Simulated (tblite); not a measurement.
**Frequency calculation of C₅H₁₃BSi**

The run: frequency calculation of C₅H₁₃BSi. Method and program: GFN2-xTB harmonic vibrations, gas phase (tblite 0.8.0).

It belongs to a series of runs on one base structure; here: Al replaced by B.

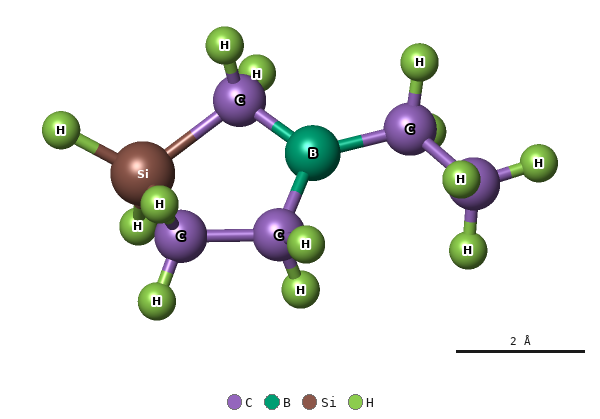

The input geometry (ball-and-stick view, seen at a tilt).

## Input file
```
{"job": {"kind": "ir", "xc": "GFN2-xTB", "basis": "xTB"}, "charge": 0, "multiplicity": 1}
C      2.586296    -0.736248     0.772858
C      1.902977     0.270657    -0.154881
B      0.321546     0.279168    -0.149545
C     -0.568631    -0.776894     0.619384
C     -2.066780    -0.432761     0.511763
Si    -2.270928     0.543536    -1.111087
C     -0.523560     1.298087    -1.013382
H      2.276992    -1.750368     0.530088
H      2.323349    -0.541561     1.810346
H      3.669956    -0.679869     0.681011
H      2.275226     1.272446     0.083911
H      2.244370     0.083295    -1.179002
H     -0.284949    -0.947769     1.661027
H     -0.396958    -1.736344     0.117250
H     -2.349222     0.201971     1.353717
H     -2.683740    -1.328100     0.582460
H     -3.361657     1.523681    -1.067231
H     -2.430759    -0.335477    -2.277086
H     -0.594928     2.236225    -0.457373
H     -0.073751     1.567004    -1.968171
```

The first line tells a small driver script what to run in tblite; the rest is the geometry in Å.

Hardware: 1 CPU thread, shared host.

Launch command:
```bash
OMP_NUM_THREADS=1 python <driver script> task.json out
```

## Output
```
mode    cm-1     km/mol
  1      39.3      0.56
  2      61.2      0.48
  3     143.1      0.77
  4     158.0      0.01
  5     213.9      0.35
  6     292.3      1.48
  7     323.0      1.83
  8     391.7      5.29
  9     455.4      4.72
 10     478.4     39.94
 11     521.6      6.30
 12     578.8     17.64
 13     625.3     39.53
 14     637.9     94.92
 15     700.6      3.76
 16     736.7    101.54
 17     751.9     70.95
 18     782.8    231.98
 19     796.2     55.25
 20     800.4    206.94
 21     938.3     19.30
 22     979.1     29.40
 23     986.0     14.30
 24    1025.2     20.84
 25    1043.6      1.20
 26    1056.8     43.02
 27    1098.8     16.99
 28    1120.6    166.84
 29    1154.3     21.84
 30    1186.8     77.76
 31    1237.4      3.37
 32    1255.6      2.75
 33    1294.5     21.03
 34    1317.6     24.40
 35    1415.6      0.18
 36    1446.7      6.49
 37    1460.5     10.06
 38    1465.6      8.35
 39    1493.6      2.57
 40    1513.6      2.12
 41    1514.0      2.63
 42    2210.3    447.63
 43    2225.0    299.03
 44    2918.5     16.31
 45    2926.1     42.36
 46    2951.4     27.29
 47    2952.4     24.81
 48    2961.0     46.87
 49    2969.5     76.71
 50    2992.4     32.38
 51    2998.3     50.89
 52    3012.8     66.95
 53    3029.1     53.66
 54    3035.8     33.82
```

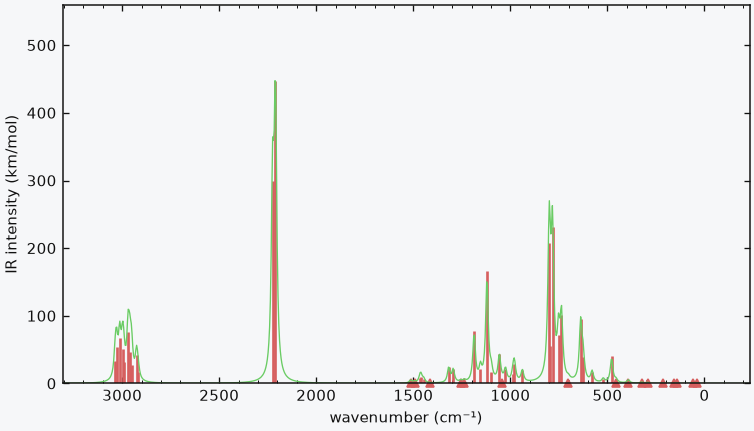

Harmonic infrared spectrum, unscaled: sticks (degenerate modes added up, dark ones marked on the axis) with a Lorentzian envelope of 16 cm⁻¹ full width, scaled to the tallest stick. 54 modes from 39 to 3036 cm⁻¹, none imaginary. The strongest line is at 2210 cm⁻¹ (448 km/mol).

## Results in brief

| quantity | value |
| --- | --- |
| outcome | converged |
| total energy | −551.5469 eV |
| zero-point energy | 103.8950 kcal/mol |
| wall time | 2.3 s |
| peak memory | 0.18 GiB |

Hardware used: one thread of Intel Xeon at 2.5 GHz. The machine was shared with other jobs.
